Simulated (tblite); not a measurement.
# A workflow on CH7AlBNO (SMILES B[NH][AlH][O]C)

Wanted: the energy (GFN2-xTB), then a single-point energy (GFN2-xTB), then the energy (GFN2-xTB), then a single-point energy (GFN2-xTB), then a single-point energy (GFN2-xTB), then the energy (GFN2-xTB), then a single-point energy (GFN2-xTB) of CH7AlBNO. The setting varied is the dielectric constant. 

The results are computed with tblite 0.8.0.

3 further runs of the same task are left out: 3 set aside as unsound or not needed.

### 1 Starting point

The species is CH7AlBNO (12 atoms), meant as a singlet with charge 0. As SMILES, `B[NH][AlH][O]C`. Geometry: a rough force-field guess. This is one conformer, not always the lowest.

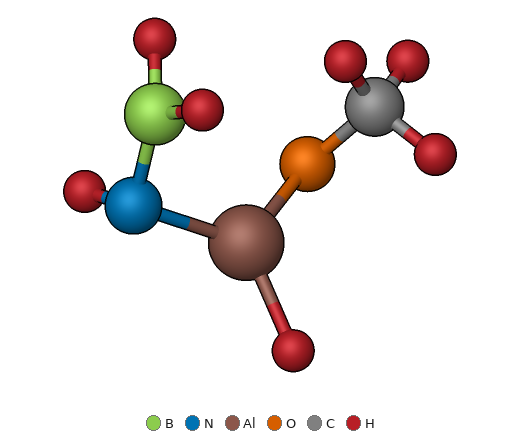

Viewed from a chosen angle; boron green, nitrogen blue, aluminium brown, oxygen orange, carbon grey, hydrogen red.

### 2 The energy at GFN2-xTB (ddCPCM ε = 1.5) (run 1)

The input, molecule.xyz:

```xyz
12

B     -2.029300    -0.180400    -0.028100
N     -1.419800    -1.401100     0.490700
Al     0.396700    -0.998100     0.791000
O      1.566200    -0.347500    -0.577600
C      1.514900     1.038000    -0.559900
H     -2.331500     0.756800     0.710000
H     -1.918600     0.156400    -1.174900
H     -1.402300    -2.086400    -0.285200
H      1.084500    -1.298700     2.269900
H      0.499500     1.469700    -0.684000
H      2.150600     1.406600    -1.346000
H      1.966000     1.429400     0.428000
```

The input, calc.py:

```python
# GFN2-xTB single point
import json
import numpy as np
from tblite.interface import Calculator
from tblite.interface import symbols_to_numbers

symbols = list(map(str, np.loadtxt("molecule.xyz", skiprows=2, usecols=0, dtype=str, ndmin=1)))
numbers = np.array(symbols_to_numbers(symbols))
positions = np.loadtxt("molecule.xyz", skiprows=2, usecols=(1, 2, 3), ndmin=2) / 0.5291772

xtb = Calculator("GFN2-xTB", numbers, positions, charge=0, uhf=0)
xtb.add("ddX-solvation", 1.5, "cpcm")
wfn = xtb.singlepoint()

print(f"E(total): {wfn.get('energy') * 27.211386:.8f} eV")
eps = np.atleast_2d(wfn.get("orbital-energies")) * 27.211386
occ = np.atleast_2d(wfn.get("orbital-occupations"))
filled = occ.sum(axis=0) if eps.shape[0] == 1 else occ[0]
homo = np.nonzero(filled > 0.5)[0].max()
print(f"HOMO {eps[0, homo]:.4f} eV")
if homo + 1 < eps.shape[1]:
    print(f"LUMO {eps[0, homo + 1]:.4f} eV, gap {eps[0, homo + 1] - eps[0, homo]:.4f} eV")
mu = wfn.get("dipole") * 2.541746
print(f"|mu|: {np.linalg.norm(mu):.4f} D, components " + " ".join(f"{c:.4f}" for c in mu))
q = wfn.get("charges")
print("Charges:", " ".join(f"{s}{i + 1}={c:+.4f}" for i, (s, c) in enumerate(zip(symbols, q))))
out = {k: np.asarray(wfn.get(k)).tolist() for k in ("energy", "gradient", "charges", "dipole", "orbital-energies", "orbital-occupations")}
out.update(symbols=symbols, positions=(positions * 0.529177210903).tolist())
json.dump(out, open("results.json", "w"))
```

Started as:

```sh
$ python calc.py
```

The log of the run:

```text
------------------------------------------------------------
  cycle        total energy    energy error   density error
------------------------------------------------------------
      1     -14.66564344225  -1.4774750E+01   5.1570785E-01
      2     -15.00409154973  -3.3844811E-01   4.2115000E-01
      3     -15.02403352375  -1.9941974E-02   2.3670480E-01
      4     -15.00156330332   2.2470220E-02   6.6427281E-02
      5     -15.03301476563  -3.1451462E-02   3.7748051E-02
      6     -15.03717930219  -4.1645366E-03   1.3028413E-02
      7     -15.03729685582  -1.1755363E-04   4.2736152E-03
      8     -15.03730807795  -1.1222134E-05   2.1444508E-03
      9     -15.03731224340  -4.1654506E-06   7.2292794E-04
     10     -15.03731232091  -7.7504740E-08   3.0321983E-04
     11     -15.03731242999  -1.0908429E-07   1.7311456E-04
     12     -15.03731248397  -5.3974775E-08   4.9006205E-05
     13     -15.03731249672  -1.2756795E-08   1.8064958E-05
------------------------------------------------------------

 total:                                   0.674 sec
E(total): -409.18611475 eV
HOMO -10.6982 eV
LUMO -6.9662 eV, gap 3.7320 eV
|mu|: 0.9363 D, components -0.8849 0.0203 -0.3053
Charges: B1=+0.2792 N2=-0.3604 Al3=+0.4541 O4=-0.4028 C5=+0.0629 H6=-0.1128 H7=-0.1024 H8=+0.1914 H9=-0.1115 H10=+0.0272 H11=+0.0564 H12=+0.0188
```

Run time: 1 s. Hardware: 1 thread of Intel Xeon at 2.50GHz (Skylake/Cascade Lake), shared host.

### 3 The energy at GFN2-xTB (ddCPCM ε = 2) (run 2)

The input, input.xyz:

```xyz
12
start geometry
B     -2.029300    -0.180400    -0.028100
N     -1.419800    -1.401100     0.490700
Al     0.396700    -0.998100     0.791000
O      1.566200    -0.347500    -0.577600
C      1.514900     1.038000    -0.559900
H     -2.331500     0.756800     0.710000
H     -1.918600     0.156400    -1.174900
H     -1.402300    -2.086400    -0.285200
H      1.084500    -1.298700     2.269900
H      0.499500     1.469700    -0.684000
H      2.150600     1.406600    -1.346000
H      1.966000     1.429400     0.428000
```

The input, xtb_job.py:

```python
import json
import numpy as np
from tblite.interface import Calculator
from tblite.interface import symbols_to_numbers

symbols = list(map(str, np.loadtxt("input.xyz", skiprows=2, usecols=0, dtype=str, ndmin=1)))
numbers = np.array(symbols_to_numbers(symbols))
positions = np.loadtxt("input.xyz", skiprows=2, usecols=(1, 2, 3), ndmin=2) / 0.5291772

xtb = Calculator("GFN2-xTB", numbers, positions, charge=0, uhf=0)
xtb.add("ddX-solvation", 2, "cpcm")
res = xtb.singlepoint()

print(f"Energy: {res.get('energy') * 27.211386:.8f} eV")
eps = np.atleast_2d(res.get("orbital-energies")) * 27.211386
occ = np.atleast_2d(res.get("orbital-occupations"))
filled = occ.sum(axis=0) if eps.shape[0] == 1 else occ[0]
homo = np.nonzero(filled > 0.5)[0].max()
print(f"HOMO {eps[0, homo]:.4f} eV")
if homo + 1 < eps.shape[1]:
    print(f"LUMO {eps[0, homo + 1]:.4f} eV, gap {eps[0, homo + 1] - eps[0, homo]:.4f} eV")
mu = res.get("dipole") * 2.541746
print(f"dipole: {np.linalg.norm(mu):.4f} D, components " + " ".join(f"{c:.4f}" for c in mu))
q = res.get("charges")
print("Charges:", " ".join(f"{s}{i + 1}={c:+.4f}" for i, (s, c) in enumerate(zip(symbols, q))))
out = {k: np.asarray(res.get(k)).tolist() for k in ("energy", "gradient", "charges", "dipole", "orbital-energies", "orbital-occupations")}
out.update(symbols=symbols, positions=(positions * 0.529177210903).tolist())
json.dump(out, open("results.json", "w"))
```

Started as:

```sh
$ python xtb_job.py
```

The log of the run:

```text
------------------------------------------------------------
  cycle        total energy    energy error   density error
------------------------------------------------------------
      1     -14.67091243138  -1.4780019E+01   5.1570785E-01
      2     -15.00595413176  -3.3504170E-01   4.1825935E-01
      3     -15.02508706045  -1.9132929E-02   2.3333137E-01
      4     -15.00346657143   2.1620489E-02   6.6543459E-02
      5     -15.03399416174  -3.0527590E-02   3.8132880E-02
      6     -15.03807766981  -4.0835081E-03   1.2963270E-02
      7     -15.03818370179  -1.0603198E-04   4.2983005E-03
      8     -15.03819401375  -1.0311963E-05   2.0027142E-03
      9     -15.03819729683  -3.2830742E-06   6.4090966E-04
     10     -15.03819760969  -3.1285866E-07   3.3208552E-04
     11     -15.03819765959  -4.9909115E-08   9.4552999E-05
     12     -15.03819765950   9.4491526E-11   3.8894791E-05
     13     -15.03819766383  -4.3319002E-09   8.5723152E-06
------------------------------------------------------------

 total:                                   0.579 sec
Energy: -409.21020137 eV
HOMO -10.6845 eV
LUMO -6.9624 eV, gap 3.7221 eV
dipole: 0.9633 D, components -0.9139 -0.0019 -0.3046
Charges: B1=+0.2800 N2=-0.3609 Al3=+0.4574 O4=-0.4094 C5=+0.0625 H6=-0.1151 H7=-0.1033 H8=+0.1963 H9=-0.1132 H10=+0.0292 H11=+0.0561 H12=+0.0202
```

Run time: 0.9 s. Hardware: 1 thread of Intel Xeon at 2.50GHz (Skylake/Cascade Lake), shared host.

Runs 3 to 6 aren't shown in full; the table further down has their settings and results.

### 4 A single-point energy at GFN2-xTB (ddCPCM ε = 80) (run 7)

The input, start.xyz:

```xyz
12

B     -2.029300    -0.180400    -0.028100
N     -1.419800    -1.401100     0.490700
Al     0.396700    -0.998100     0.791000
O      1.566200    -0.347500    -0.577600
C      1.514900     1.038000    -0.559900
H     -2.331500     0.756800     0.710000
H     -1.918600     0.156400    -1.174900
H     -1.402300    -2.086400    -0.285200
H      1.084500    -1.298700     2.269900
H      0.499500     1.469700    -0.684000
H      2.150600     1.406600    -1.346000
H      1.966000     1.429400     0.428000
```

The input, run.py:

```python
import json
import numpy as np
from tblite.interface import Calculator
from tblite.interface import symbols_to_numbers

symbols = list(map(str, np.loadtxt("start.xyz", skiprows=2, usecols=0, dtype=str, ndmin=1)))
numbers = np.array(symbols_to_numbers(symbols))
positions = np.loadtxt("start.xyz", skiprows=2, usecols=(1, 2, 3), ndmin=2) / 0.529177210903

calculator = Calculator("GFN2-xTB", numbers, positions, charge=0, uhf=0)
calculator.add("ddX-solvation", 80, "cpcm")
res = calculator.singlepoint()

print(f"total energy: {res.get('energy') * 27.211386:.8f} eV")
eps = np.atleast_2d(res.get("orbital-energies")) * 27.211386
occ = np.atleast_2d(res.get("orbital-occupations"))
filled = occ.sum(axis=0) if eps.shape[0] == 1 else occ[0]
homo = np.nonzero(filled > 0.5)[0].max()
print(f"HOMO {eps[0, homo]:.4f} eV")
if homo + 1 < eps.shape[1]:
    print(f"LUMO {eps[0, homo + 1]:.4f} eV, gap {eps[0, homo + 1] - eps[0, homo]:.4f} eV")
mu = res.get("dipole") * 2.541746
print(f"|mu|: {np.linalg.norm(mu):.4f} D, components " + " ".join(f"{c:.4f}" for c in mu))
q = res.get("charges")
print("Charges:", " ".join(f"{s}{i + 1}={c:+.4f}" for i, (s, c) in enumerate(zip(symbols, q))))
out = {k: np.asarray(res.get(k)).tolist() for k in ("energy", "gradient", "charges", "dipole", "orbital-energies", "orbital-occupations")}
out.update(symbols=symbols, positions=(positions * 0.529177210903).tolist())
json.dump(out, open("results.json", "w"))
```

Started as:

```sh
$ python run.py
```

The log of the run:

```text
------------------------------------------------------------
  cycle        total energy    energy error   density error
------------------------------------------------------------
      1     -14.68632425517  -1.4795431E+01   5.1570784E-01
      2     -15.01114147580  -3.2481722E-01   4.1007195E-01
      3     -15.02851835180  -1.7376876E-02   2.2335938E-01
      4     -15.00921554506   1.9302807E-02   6.7933615E-02
      5     -15.03761203368  -2.8396489E-02   3.7990825E-02
      6     -15.04096145351  -3.3494198E-03   1.2609516E-02
      7     -15.04103367975  -7.2226240E-05   4.6636255E-03
      8     -15.04104457255  -1.0892802E-05   1.9806994E-03
      9     -15.04104243847   2.1340779E-06   8.8870017E-04
     10     -15.04104776769  -5.3292171E-06   5.5990175E-04
     11     -15.04104731624   4.5145377E-07   2.8161690E-04
     12     -15.04104789415  -5.7791648E-07   7.1570058E-05
     13     -15.04104789646  -2.3082745E-09   1.3321364E-05
------------------------------------------------------------

 total:                                   0.638 sec
total energy: -409.28776016 eV
HOMO -10.6344 eV
LUMO -6.9512 eV, gap 3.6832 eV
|mu|: 1.0688 D, components -1.0193 -0.0854 -0.3101
Charges: B1=+0.2826 N2=-0.3614 Al3=+0.4677 O4=-0.4303 C5=+0.0615 H6=-0.1233 H7=-0.1061 H8=+0.2134 H9=-0.1193 H10=+0.0355 H11=+0.0546 H12=+0.0250
```

Run time: 0.98 s. Hardware: 1 thread of Intel Xeon at 2.50GHz (Skylake/Cascade Lake), shared host.

### 5 Overview of the runs

```tsv
run	level	dielectric constant	energy (Eh)	dipole moment (D)	HOMO energy (eV)	LUMO energy (eV)	wall time
1	GFN2-xTB (ddCPCM ε = 1.5)	1.5	-15.037312	0.94	-10.70	-6.97	1 s
2	GFN2-xTB (ddCPCM ε = 2)	2	-15.038198	0.96	-10.68	-6.96	0.9 s
3	GFN2-xTB (ddCPCM ε = 4)	4	-15.039606	1.01	-10.66	-6.96	1.1 s
4	GFN2-xTB (ddCPCM ε = 8)	8	-15.040351	1.04	-10.65	-6.95	0.98 s
5	GFN2-xTB (ddCPCM ε = 20)	20	-15.040813	1.06	-10.64	-6.95	0.88 s
6	GFN2-xTB (ddCPCM ε = 40)	40	-15.040969	1.07	-10.64	-6.95	0.81 s
7	GFN2-xTB (ddCPCM ε = 80)	80	-15.041048	1.07	-10.63	-6.95	0.98 s
```

### 6 Summary of results

```
                                 quantity         value
            run 7, GFN2-xTB: total energy  -15.04105 Eh
           run 7, GFN2-xTB: dipole moment        1.07 D
             run 7, GFN2-xTB: HOMO energy     -10.63 eV
             run 7, GFN2-xTB: LUMO energy      -6.95 eV
           run 7, GFN2-xTB: HOMO–LUMO gap       3.68 eV
run 7, GFN2-xTB: largest force on an atom    3.111 eV/Å
```

**Reading.** Over the runs the total energy spans 0.102 eV. All runs together took 6.7 s, the longest 1.1 s.
